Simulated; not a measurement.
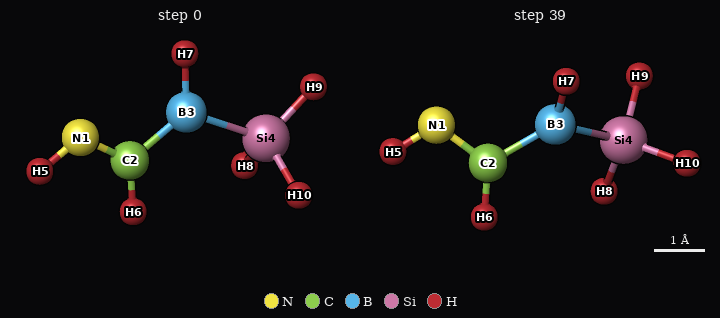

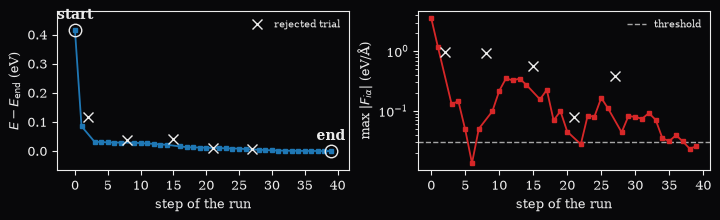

First and last geometry of a relaxation of CH$_{6}$BNSi (coarse preliminary run), with the history of the run. The picture is a ball-and-stick view, seen at a tilt.

The start comes from a force field.

Method: RKS PBE-D4/def2-SVP. (force threshold 0.03 eV/Å; at most 200 steps)

Read the history and describe the run.

Answer. It converged. H7 moves most after the best rigid fit: 1.15 Å. Largest moves by element: H 1.15 Å, B 0.52 Å, N 0.40 Å, C 0.16 Å, Si 0.10 Å. Some distances before and after: Si4–H9 1.421 → 1.509 Å, B3–Si4 1.940 → 2.027 Å, N1–H5 1.094 → 1.040 Å, N1–C2 1.253 → 1.295 Å. Bond angles that change, for instance: C2–N1–H5 118.6° → 110.8°, B3–Si4–H8 107.0° → 114.8°, B3–Si4–H9 115.0° → 110.6°. Among other motions, groups turn about B3–Si4 by about 60°, C2–B3 by about 40°. The energy falls by 0.416 eV in 34 accepted moves (39 points after the start). Largest force component: 3.6 eV/Å at the start, 0.026 eV/Å at the end. The line search rejected the trial steps at points 2, 8, 15, 21, 27 of the run, counted from 0. The forces were under the threshold at step 6 (counted from 0), but the run went on from there.

Cost: the run behind this (10 atoms in its input) took 1.8 min on 2 threads of Arm Neoverse N1. Launch command: `dft run in.yaml --threads 2 --pin off --events-out ev --progress --plain --max-ram 4352MiB`. The host was shared with other jobs. The program was a development build.
